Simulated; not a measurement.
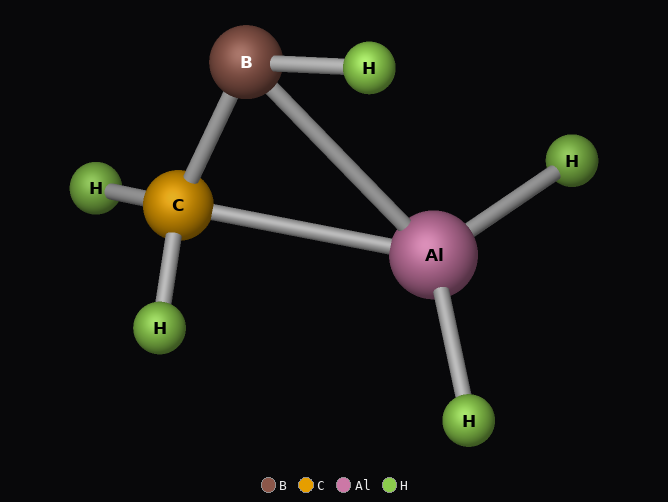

Charge 0, doublet. The computed structure is the end point of a PBE0-D4/def2-TZVP optimisation. No frequency run is at hand to confirm it as a minimum. Properties computed with UKS r2SCAN-D4/def2-TZVPP.

What is the dispersion correction?

Answer. −2.7 kJ/mol.

What is the ⟨S²⟩ of the determinant?

Answer. 0.756.

A run of the r2SCAN-D4/def2-TZVPP calculation behind this (8 atoms in its input) took 12 s of wall time on 2 threads of Arm Neoverse N1. The host was shared with other jobs. The program was a development build.
